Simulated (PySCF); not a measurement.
Consider C6NbO6 (SMILES [O+]#[C-]->[Nb-](<-[C-]#[O+])(<-[C-]#[O+])(<-[C-]#[O+])(<-[C-]#[O+])<-[C-]#[O+]) (charge −1).

The calculation's input:

```
{"job": {"kind": "uv", "xc": "B3LYP", "basis": "def2-SVPD", "ip": false, "nstates": 10}, "charge": -1, "multiplicity": 1}
Nb     0.002867    -0.004197     0.001880
C     -0.015819    -0.016191     2.121111
O     -0.029543    -0.022834     3.276991
C      0.017576     0.010205    -2.117445
O      0.026484     0.019443    -3.273342
C      2.121967    -0.003971     0.016279
O      3.277928    -0.003326     0.024965
C     -2.116603    -0.006309    -0.018623
O     -3.272442    -0.008963    -0.033821
C      0.000403     2.115291     0.016206
O     -0.001894     3.271249     0.024364
C      0.007502    -2.123275    -0.006753
O      0.012215    -3.279242    -0.009615
```

Launched as:

```sh
OMP_NUM_THREADS=1 python probes_run.py task.json out
```

Geometry: PBE0-D3(BJ)/def2-SVP; core potentials replace the inner electrons of Nb.

Level of theory: PySCF, B3LYP/def2-SVPD, SCF density, gas phase, scalar-relativistic core potentials on the heavy atoms.

What will maps of the electron density and electron localisation function show?

C–O (1.16 Å): ρ is about 3.8 e/Å³ halfway; the ELF peaks at about 0.90 between the atoms (a short, multiple covalent bond).
C–Nb (2.12 Å): the density is about 0.63 e/Å³ at the midpoint; the ELF peaks at about 0.95 in the valence shell of C, 0.6 Å from its nucleus, and is about 0.15 at the midpoint.

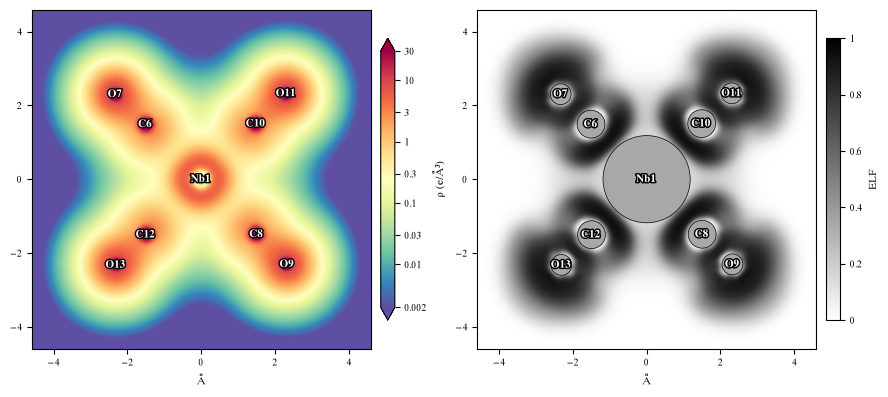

Computed electron density and electron localisation function on the plane of atoms C6, Nb1 and C12, in this order. Grey discs cover the atomic cores in the ELF map. 

The TDDFT B3LYP/def2-SVPD run behind this (13 atoms in its input) took 3.3 min (wall time) on one thread of AMD EPYC, with a peak memory of 1.5 GiB. The host was shared, so the time is rough.
